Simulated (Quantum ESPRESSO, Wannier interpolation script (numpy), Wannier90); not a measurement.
# 1T WSe2 monolayer: spin Hall conductivity from Wannier functions, part 2 of 3

Aim: the intrinsic spin Hall conductivity of 1T WSe2 monolayer and its change with filling.

Quantum ESPRESSO and Wannier90; PBE, plane waves, spinors with spin–orbit coupling; Wannier interpolation.

So far. Step 3 (Relaxation): Over 8 geometries the lattice constant goes from 3.310 to 3.279 Å and the thickness between the outer atoms from 3.41 to 3.47 Å; the total force ends at 0.014 eV/Å. Step 4 (The state with spin–orbit coupling): The run, held to time reversal, converged; its Fermi energy lies at 2.95 eV on this program's zero.

## (8) Wannier90

Level of this step: PBE plane-wave DFT on spinors with spin-orbit coupling, PseudoDojo norm-conserving fully relativistic potentials; Wannier functions (Wannier90).

The subspace is chosen for smoothness across the zone with the frozen states kept; with no localisation steps the functions are the projections of the trial orbitals on that subspace.

Input file w.win:

```
num_wann = 28
num_bands = 94
exclude_bands = 1-28
dis_win_max = 24.21
dis_froz_max = 5.95
dis_num_iter = 40
dis_conv_tol = 1e-7
dis_mix_ratio = 0.8
num_iter = 0
conv_tol = 1e-6
conv_window = 4
num_print_cycles = 50
guiding_centres = true
spinors = true
spn_formatted = true
write_u_matrices = true
begin projections
f=0.000000,-0.000000,0.500000:s;d
f=0.333333,0.666667,0.606658:s;p
f=0.666667,0.333333,0.393342:s;p
end projections
begin unit_cell_cart
ang
 3.27871242 0.00000000 0.00000000
 -1.63935621 2.83944825 0.00000000
 0.00000000 0.00000000 16.25000000
end unit_cell_cart
begin atoms_frac
W 0.00000000 -0.00000000 0.50000000
Se 0.33333333 0.66666667 0.60665798
Se 0.66666667 0.33333333 0.39334202
end atoms_frac
mp_grid = 5 5 1
begin kpoints
 0.0000000000 0.0000000000 0.0000000000
 0.0000000000 0.2000000000 0.0000000000
 0.0000000000 0.4000000000 0.0000000000
 ... (the rest of the uniform mesh)
end kpoints
```

On the command line:

```bash
> OMP_NUM_THREADS=1 mpirun -n 4 wannier90.x w > wannier90.out
```

The program printed:

```text
[excerpt: banners, tables of k-points and intermediate centres left out]
                                    SYSTEM
                                    ------
                              Lattice Vectors (Ang)
                    a_1     3.278712   0.000000   0.000000
                    a_2    -1.639356   2.839448   0.000000
                    a_3     0.000000   0.000000  16.250000
                   Unit Cell Volume:     151.28318  (Ang^3)
                        Reciprocal-Space Vectors (Ang^-1)
                    b_1     1.916358   1.106410  -0.000000
                    b_2     0.000000   2.212819   0.000000
                    b_3     0.000000  -0.000000   0.386658
 *----------------------------------------------------------------------------*
 |   Site       Fractional Coordinate          Cartesian Coordinate (Ang)     |
 +----------------------------------------------------------------------------+
 | w    1   0.00000   0.00000   0.50000   |    0.00000   0.00000   8.12500    |
 | se   1   0.33333   0.66667   0.60666   |   -0.00000   1.89297   9.85819    |
 | se   2   0.66667   0.33333   0.39334   |    1.63936   0.94648   6.39181    |
 *----------------------------------------------------------------------------*
                                ------------
[... cut ...]
  WF centre and spread   10  ( -0.000000,  0.000000,  8.125000 )     1.61474308
  WF centre and spread   11  (  0.000000,  0.000000,  8.125000 )     1.61474242
  WF centre and spread   12  ( -0.000000, -0.000000,  8.125000 )     1.61474242
  WF centre and spread   13  ( -0.000015,  1.892974,  9.842759 )     1.12054952
  WF centre and spread   14  ( -0.000015,  1.892974,  9.842759 )     1.12054950
  WF centre and spread   15  ( -0.000000,  1.892966,  9.888095 )     1.90466285
  WF centre and spread   16  ( -0.000000,  1.892966,  9.888095 )     1.90466278
  WF centre and spread   17  (  0.000015,  1.881417,  9.849942 )     1.77690577
  WF centre and spread   18  (  0.000015,  1.881417,  9.849942 )     1.77690570
  WF centre and spread   19  ( -0.000000,  1.904943,  9.849942 )     1.77692568
  WF centre and spread   20  ( -0.000000,  1.904943,  9.849942 )     1.77692562
  WF centre and spread   21  (  1.639371,  0.946474,  6.407241 )     1.12054951
  WF centre and spread   22  (  1.639371,  0.946474,  6.407241 )     1.12054953
  WF centre and spread   23  (  1.639357,  0.946483,  6.361905 )     1.90466281
  WF centre and spread   24  (  1.639357,  0.946483,  6.361905 )     1.90466288
  WF centre and spread   25  (  1.639341,  0.958031,  6.400058 )     1.77690573
  WF centre and spread   26  (  1.639341,  0.958031,  6.400058 )     1.77690579
  WF centre and spread   27  (  1.639356,  0.934505,  6.400058 )     1.77692565
  WF centre and spread   28  (  1.639356,  0.934505,  6.400058 )     1.77692571
  Sum of centres and spreads ( 13.114850, 22.715586,227.500000 )    47.56881819
         Spreads (Ang^2)       Omega I      =    36.631032075
        ================       Omega D      =     0.059253712
                               Omega OD     =    10.878532389
    Final Spread (Ang^2)       Omega Total  =    47.568818176
 Writing checkpoint file w.chk... done
 *---------------------------------------------------------------------------*
 |                               PLOTTING                                    |
 *---------------------------------------------------------------------------*
 *===========================================================================*
 *===========================================================================*
 All done: wannier90 exiting
```

Wannier90's subspace iteration was stopped at its cap, which is common practice; the check of the interpolation is the first test of the model.

Numbers from this step:

- gauge-invariant spread: 36.63 Å²
- diagonal spread: 0.05925 Å²
- off-diagonal spread: 10.88 Å²
- total spread: 47.57 Å²

## (9) Check of the interpolation

Before any sum the model is held against the path.

Input file w.win:

```
(the same file with)
geninterp = true
```

On the command line:

```bash
> OMP_NUM_THREADS=1 postw90.x w > geninterp.out
```

The program printed:

```text
[excerpt: banners, tables of k-points and intermediate centres left out]
                                    SYSTEM
                                    ------
                              Lattice Vectors (Ang)
                    a_1     3.278712   0.000000   0.000000
                    a_2    -1.639356   2.839448   0.000000
                    a_3     0.000000   0.000000  16.250000
                   Unit Cell Volume:     151.28318  (Ang^3)
                        Reciprocal-Space Vectors (Ang^-1)
                    b_1     1.916358   1.106410  -0.000000
                    b_2     0.000000   2.212819   0.000000
                    b_3     0.000000  -0.000000   0.386658
 *----------------------------------------------------------------------------*
 |   Site       Fractional Coordinate          Cartesian Coordinate (Ang)     |
 +----------------------------------------------------------------------------+
 | w    1   0.00000   0.00000   0.50000   |    0.00000   0.00000   8.12500    |
 | se   1   0.33333   0.66667   0.60666   |   -0.00000   1.89297   9.85819    |
 | se   2   0.66667   0.33333   0.39334   |    1.63936   0.94648   6.39181    |
 *----------------------------------------------------------------------------*
 *-------------------------------- POSTW90 -----------------------------------*
 |  Number of Wannier Functions               :                28             |
 |  Number of electrons per state             :                 1             |
 |  Scissor shift applied to conduction bands :             0.000             |
 |  Number of valence bands                   :       not defined             |
 |  Fermi energy (eV)                         :             0.000             |
 |  Output verbosity (1=low, 5=high)          :                 1             |
[... cut ...]
 *----------------------------------------------------------------------------*
 *----------------------------------------------------------------------------*
 *------------------------Generic Band Interpolation--------------------------*
 |  Compute Properties at given k-points      :                 T             |
 |  Calculate band gradients                  :                 F             |
 |  Write data into a single file             :                 T             |
 *----------------------------------------------------------------------------*
 *---------------------------------- K-MESH ----------------------------------*
 +----------------------------------------------------------------------------+
 |                    Distance to Nearest-Neighbour Shells                    |
 |                    ------------------------------------                    |
 |          Shell             Distance (Ang^-1)          Multiplicity         |
 |          -----             -----------------          ------------         |
 +----------------------------------------------------------------------------+
 | The b-vectors are chosen automatically                                     |
 | The following shells are used:                       1,  2                 |
 +----------------------------------------------------------------------------+
 |                        Shell   # Nearest-Neighbours                        |
 |                        -----   --------------------                        |
 |                          1               2                                 |
 |                          2               6                                 |
 +----------------------------------------------------------------------------+
 | Completeness relation is fully satisfied [Eq. (B1), PRB 56, 12847 (1997)]  |
 +----------------------------------------------------------------------------+
 |                  b_k Vectors (Ang^-1) and Weights (Ang^2)                  |
 |                  ----------------------------------------                  |
 |            No.         b_k(x)      b_k(y)      b_k(z)        w_b           |
 |            ---        --------------------------------     --------        |
 +----------------------------------------------------------------------------+
 |                           b_k Directions (Ang^-1)                          |
 |                           -----------------------                          |
 |            No.           x           y           z                         |
 |            ---        --------------------------------                     |
 +----------------------------------------------------------------------------+
 Reading restart information from file w.chk :
 written on   at 01:02:49 ... done
 *---------------------------------------------------------------------------*
 |                      Generic Band Interpolation routines                  |
 *---------------------------------------------------------------------------*
 |                                All done.                                  |
 *---------------------------------------------------------------------------*
 *===========================================================================*
 *===========================================================================*
 All done: postw90 exiting
```

Wannier model against the run's bands. The electronic bands at the labelled points (eV, zero at the Fermi level; # counts the bands kept):

```
point    #11    #12    #13    #14   #15   #16   #17   #18
    Γ  -0.54  -0.54  -0.51  -0.51  0.12  0.12  0.51  0.51
    M  -2.24  -2.24  -1.31  -1.31  1.38  1.38  1.76  1.76
    K  -3.99  -3.99   0.33   0.33  0.55  0.55  1.27  1.27
    Γ  -0.54  -0.54  -0.51  -0.51  0.12  0.12  0.51  0.51
```

The same for DFT:

```
point    #11    #12    #13    #14   #15   #16   #17   #18
    Γ  -0.54  -0.54  -0.51  -0.51  0.12  0.12  0.51  0.51
    M  -2.26  -2.26  -1.36  -1.36  1.53  1.53  2.03  2.03
    K  -3.92  -3.92   0.30   0.30  0.50  0.50  1.11  1.11
    Γ  -0.54  -0.54  -0.51  -0.51  0.12  0.12  0.51  0.51
```

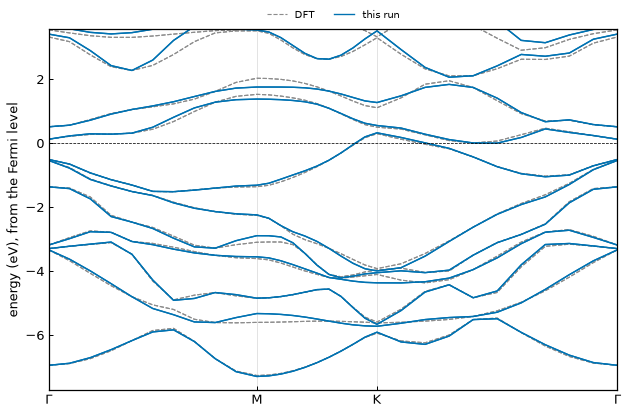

Electronic bands along the path; dashed: DFT.

Read from the output:

```yaml
miss_along_the_path_near_the_fermi_energy_r_m_s: 0.0508 eV
miss_along_the_path_near_the_fermi_energy_largest: 0.1633 eV
```

## (10) Berry-phase sums

Now the model is summed over the zone. Several meshes show the convergence; the finer ones use the symmetry of the state to skip equivalent points.

A script takes Wannier90's subspace and gauge as they are, with no iterations of its own, and reads the exact spin matrices. Pairs of states closer than 0.02 eV are damped in the spin and orbital sums (the key broadening serves the optics alone). Meshes are rounded to multiples of the Wannier mesh, and the results are averaged over the point group, which imposes its zeros and equalities. The cell holds 16.2 Å along the normal, vacuum included. Logs give S/cm of that cell; tables and results give the sheet's conductance, and components with a current or field along the normal have no meaning.

Input file berry.in:

```
seed = w
model = wannier90
reduce_mesh = true
fermi_energy = 2.95304
temperature = 100
threads = 4
electrons = 18
meshes = 60 60 1  125 125 1  185 185 1
outer_window = -12.68 24.21
frozen_window = -12.68 5.95
broadening = 0.2
filled_bands = 18
```

On the command line:

```bash
> python berry.py berry.in
```

The program printed:

```text
Wannier interpolation of Berry-phase quantities

 bands 94, functions 28, k-points 25 (5 5 1), neighbours 8
 states in the outer window: 78 to 92; frozen: 22 to 24
 subspace: Omega_I = 36.6310 A^2 [...]; least singular value of the projections 2.95e-01; [...]; share on the trial orbitals 0.9541
 total spread 47.5688 A^2
   n      centre (A)                     spread (A^2)
   1    0.0000    0.0000    8.1250     2.3930
   2    0.0000    0.0000    8.1250     2.3930
   3    0.0000    0.0000    8.1250     1.7901
   4    0.0000    0.0000    8.1250     1.7901
   5    0.0000    0.0000    8.1250     1.6069
   6    0.0000    0.0000    8.1250     1.6069
[...]
sums are averaged over 24 operations of the point group (12 with time reversal)
 Fermi level of the model for 18 electrons at 100 K: 3.0147 eV (+62 meV from the typed one)
 model ready after 1 s

 anomalous Hall conductivity at the Fermi level (S/cm)
   mesh            T = 0: yz          zx          xy    |  T: yz          zx          xy       seconds   points summed
   60   60    1          0.0         0.0         0.0  |         0.0         0.0         0.0       1.2      3600
  125  125    1          0.0         0.0         0.0  |         0.0         0.0         0.0       0.6      1625
  185  185    1          0.0         0.0         0.0  |         0.0         0.0         0.0       1.1      3325
 mesh 60 60 1: spin Hall z:xy x:yz y:zx    -377.7     -15.0      -0.2; orbital    -241.1      83.0    1122.2; Nernst   0.000   0.000   0.000
 mesh 125 125 1: spin Hall z:xy x:yz y:zx    -377.1     -15.1      -0.2; orbital    -234.8      82.6    1117.6; Nernst   0.000   0.000   0.000
 mesh 185 185 1: spin Hall z:xy x:yz y:zx    -377.6     -15.1      -0.1; orbital    -233.5      82.6    1116.3; Nernst   0.000   0.000   0.000
 largest part removed by the averaging on the shifted mesh 60 60 1 (noise of model and mesh): ahc 0, shc 0, ohc 7

 at the Fermi level, T = 100 K: states below 18.000, density of states 1.282 /eV a cell
[...]
plasma energies xx yy zz (eV):    2.113    2.113    0.000
[...]
spin Hall conductivity ((hbar/e) S/cm); rows current, columns field
   x       -43.9        0.0        0.0
             0.0       43.9      -15.1
             0.0        0.1        0.0
   y         0.0       43.9       15.1
            43.9        0.0        0.0
            -0.1        0.0        0.0
   z         0.0     -377.6        0.0
           377.6        0.0        0.0
             0.0        0.0        0.0
 orbital (atom-centred) Hall conductivity ((hbar/e) S/cm); rows current, columns field
   x        79.2        0.0        0.0
             0.0      -79.2       82.6
             0.0    -1116.3        0.0
   y         0.0      -79.2      -82.6
           -79.2        0.0        0.0
          1116.3        0.0        0.0
   z         0.0     -233.5        0.0
           233.5        0.0        0.0
             0.0        0.0        0.0
[...]
hybrid Wannier centres of the lowest 18 bands of the model
   normal  place   least direct gap (eV)   Z2
   b3      0.0          0.233                  0

 done after 4 s
```

Elapsed: 4.8 s, on 4 threads; peak memory 0.19 GiB.

The model misses the run's bands near the Fermi energy by more than 50 meV r.m.s. or 400 meV, so its sums are not taken as properties.

This step gave:

```
least singular value of the projections            : 0.2946
miss along the path near the Fermi energy, r.m.s.  : 0.0508 eV
miss along the path near the Fermi energy, largest : 0.1633 eV
```

(Part 2 of 3 ends here.)

[Logs and program files are shortened in this print: banners, set-up blocks, solver, clock and traceback lines can be left out without a mark of their own.]

[Logs are printed without paths, hosts, clocks, repeated set-up lines and the standing remarks that a program may print on its own settings, such as how far it seeks lower states.]

[Hosts, paths, dates, database ids (printed as entryN), source tags and the programs' standing remarks are cut or masked in the printed files.]

[Where a cell is said to come from a database of computed structures, the database is the Materials Project.]

[Lattice constants of own cells that a recipe calls measured were typed without a cited source.]

[This study's Quantum ESPRESSO runs used version 7.5.]
